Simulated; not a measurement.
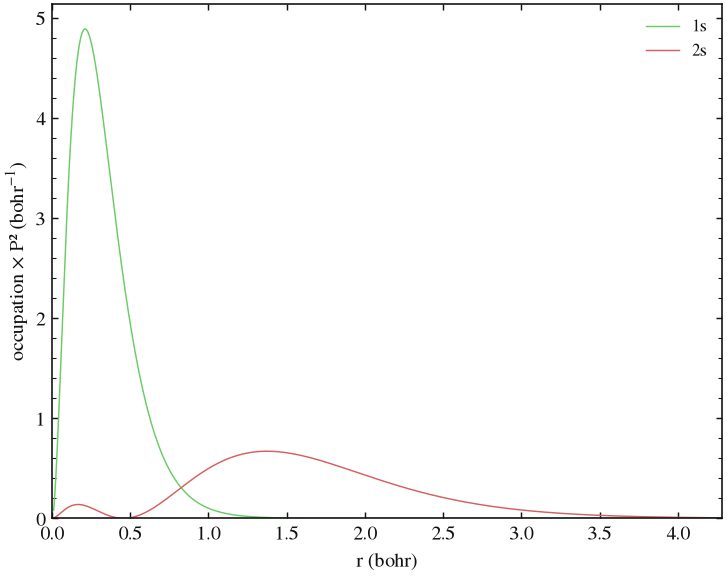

System: the B²⁺ ion, configuration [He] 2s1. The calculation used the in-house radial solver at this level: Dirac Kohn-Sham, LDA (Slater exchange, Perdew-Wang correlation), spin-unpolarised, spherical densities, finite nucleus.

The plot shows the radial probability densities P² (large components) of 2s and 1s, each times its occupation.

Question: What does the plot show?

Answer: 1s: outer maximum at 0.212 bohr, ⟨r⟩ = 0.331 bohr, 0 nodes, eigenvalue −209.1 eV; 2s: outer maximum at 1.37 bohr, ⟨r⟩ = 1.65 bohr, 1 node, eigenvalue −31.3 eV.

Time and hardware: the run behind this took 0.04 s (wall time) on one thread (processor not recorded).
